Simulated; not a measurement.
# Se adsorbed on Cu: density of states

Se on a (110) slab of Cu, 5 metal layers, one Se atom per 2 × 2 cell, on a bridge between two metal atoms. Computed with PBE (a plane-wave cutoff of 420 eV and 6 × 8 × 1 k-points). Curves are smoothed (Gaussian, σ = 0.15 eV).

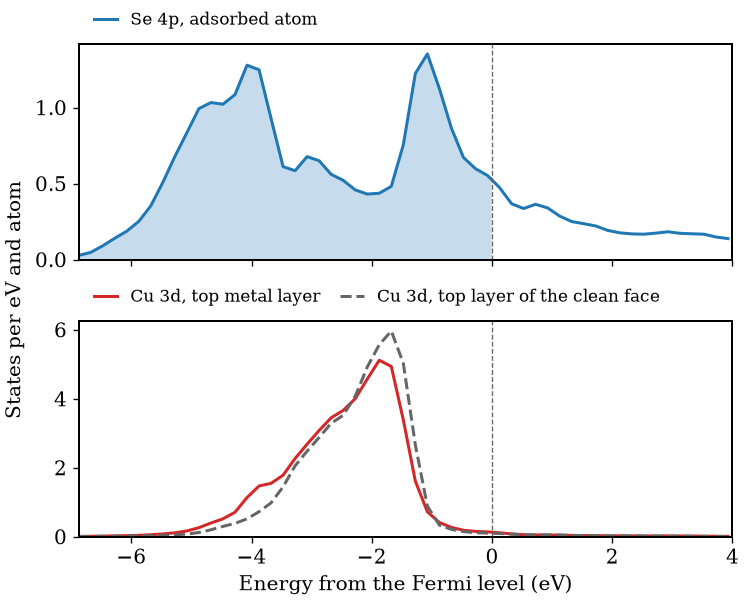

The filled Se 4p states hold 4.7 electrons and peak at −4.1 eV and −1.1 eV. Counted from −6.9 eV up, the filled Cu 3d states of the top metal layer are centred at −2.5 eV, against −2.3 eV without Se. The work function is 4.69 eV, against 4.39 eV for the clean face.

Measured cost of the runs behind these results (PBE, cutoff 420 eV), all on 1 × NVIDIA GB200 with 8 threads of Arm Neoverse V2, shared host:

| run | formula | atoms | k-mesh | wall time |
| --- | --- | --- | --- | --- |
| relaxation of atoms and DOS | Cu | 5 | 12×16×1 | 4.5 s |
| SCF, states at listed k-points and DOS | Cu20Se | 21 | 6×8×1 | 7.5 s |
